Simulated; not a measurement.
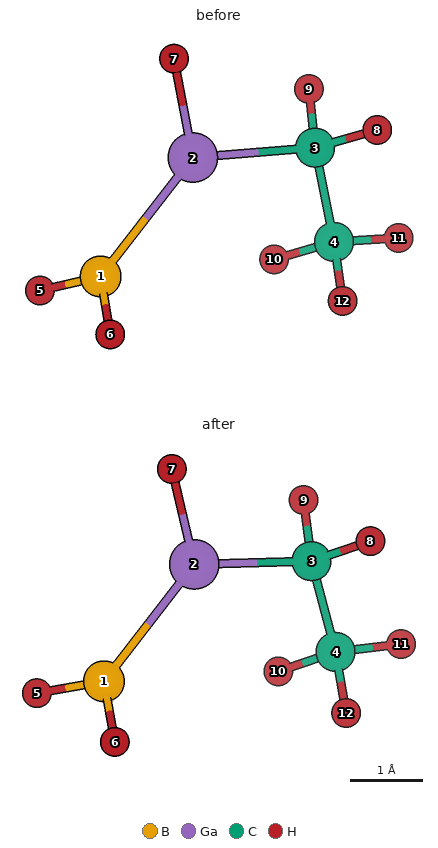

The structure of C$_{2}$H$_{8}$BGa before (top) and after (bottom) a relaxation, at one scale.

Style: ball-and-stick. Shown at a tilt.

The start comes from GFN2-xTB.

Level of theory: RKS PBE0-D4/def2-TZVP.

Input file:
```yaml
crystal:
  periodic: [false, false, false]
  atoms:
    - {symbol: B, position_ang: [-0.399450, 2.271280, -0.880290]}
    - {symbol: Ga, position_ang: [1.028760, 0.873830, -0.206820]}
    - {symbol: C, position_ang: [0.669170, -1.047490, 0.447100]}
    - {symbol: C, position_ang: [-0.833830, -1.361310, 0.416760]}
    - {symbol: H, position_ang: [-0.788510, 2.267400, -1.986690]}
    - {symbol: H, position_ang: [-0.894820, 3.048920, -0.155990]}
    - {symbol: H, position_ang: [2.614750, 1.216840, -0.145990]}
    - {symbol: H, position_ang: [1.052130, -1.188060, 1.467350]}
    - {symbol: H, position_ang: [1.206870, -1.776020, -0.175330]}
    - {symbol: H, position_ang: [-1.227310, -1.263890, -0.598000]}
    - {symbol: H, position_ang: [-1.042200, -2.374760, 0.762790]}
    - {symbol: H, position_ang: [-1.385550, -0.666740, 1.055110]}
basis:
  gaussian: {orbitals: def2-TZVP}
hamiltonian: {xc: pbe0, dispersion: d4}
relax: {f_tol: 0.005, max_steps: 150}
```

Q: What changed between the two?

A: The energy falls by 2.89 kcal/mol in 7 geometry steps. Largest force component: 0.88 eV/Å at the start, 0.0048 eV/Å at the end. The largest move after the best rigid fit is that of H8, 0.11 Å. By element the largest moves are H 0.11 Å, C 0.08 Å, B 0.07 Å, Ga 0.04 Å. Some distances before and after: Ga2–C3 2.061 → 1.984 Å, Ga2–H7 1.624 → 1.583 Å, B1–Ga2 2.109 → 2.071 Å, B1–H5 1.173 → 1.199 Å. Among the angles between lasting bonds that change: Ga2–C3–C4 110.8° → 116.7°, C3–Ga2–H7 110.8° → 115.3°, Ga2–C3–H8 110.7° → 106.4°.

A run of the PBE0-D4/def2-TZVP relaxation behind this (12 atoms in its input) needed 53 s of wall time on 2 threads of Arm Neoverse V1. Command: `dft run in.yaml --threads 2 --pin off --events-out ev --progress --plain --max-ram 4352MiB`. The host was shared, and the program was a development build.
